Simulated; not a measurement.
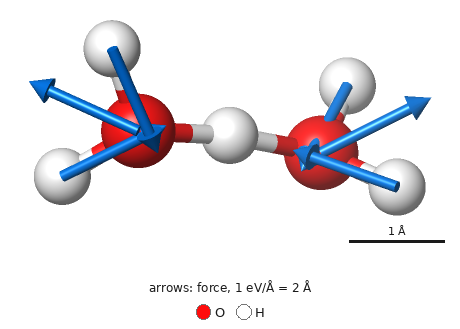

Starting geometry of H5O2 (charge +1) with the computed forces as blue arrows. A ball-and-stick model, seen from a free direction.

Level of theory: RKS PBE0-D4/def2-TZVP. (force threshold 0.005 eV/Å; at most 200 steps)

Question: Is this structure relaxed? If not, where do the atoms go?

Answer: It isn't relaxed: the largest force vector, on O atoms, is 0.65 eV/Å. The final displacements follow the starting forces only in part (cosine between the two patterns 0.44). After 5 geometry steps the energy has fallen by 0.025 eV. Largest force component: 0.52 eV/Å at the start, 0.0015 eV/Å at the end. The largest moves after the best rigid fit, 0.038 Å, are those of H atoms. By element the largest moves are H 0.038 Å, O 0.034 Å. Near-neighbour distances that change, for instance: H–O 0.980 → 0.966 Å, H–O 1.208 → 1.195 Å. Cost: 11 s on 2 threads of AMD EPYC 7R43 64-Core, with other jobs on the host.
